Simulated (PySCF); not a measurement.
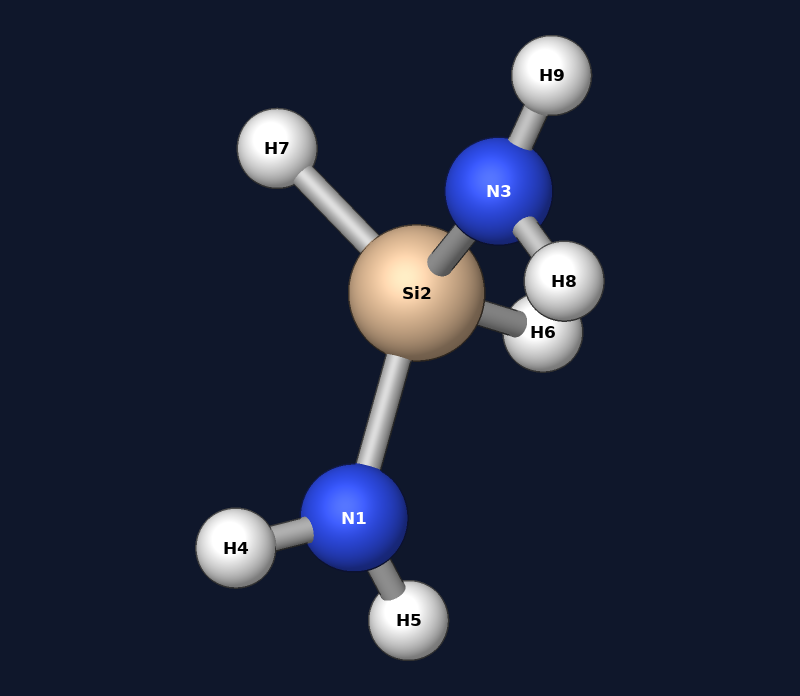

Geometry: a frame of a GFN2-xTB molecular-dynamics simulation, not a minimum. Level of theory: GIAO PBE0/pcSseg-1 NMR shielding, non-relativistic, gas phase (PySCF 2.14.0). Principal shieldings σ11 ≤ σ22 ≤ σ33, span Ω = σ33 − σ11, skew κ = 3(σiso − σ22)/Ω.

Give the shielding tensors of the Si atoms.

```json
{"atom": "Si2", "σ11": "324.8", "σ22": "418.6", "σ33": "443.0", "σiso": "395.5", "Ω": "118.2", "κ": "−0.59"}
```

Shieldings and span in ppm.

The PBE0/pcSseg-1 NMR shielding run behind this (9 atoms in its input) took 10 s (wall time) on one thread (processor not recorded).
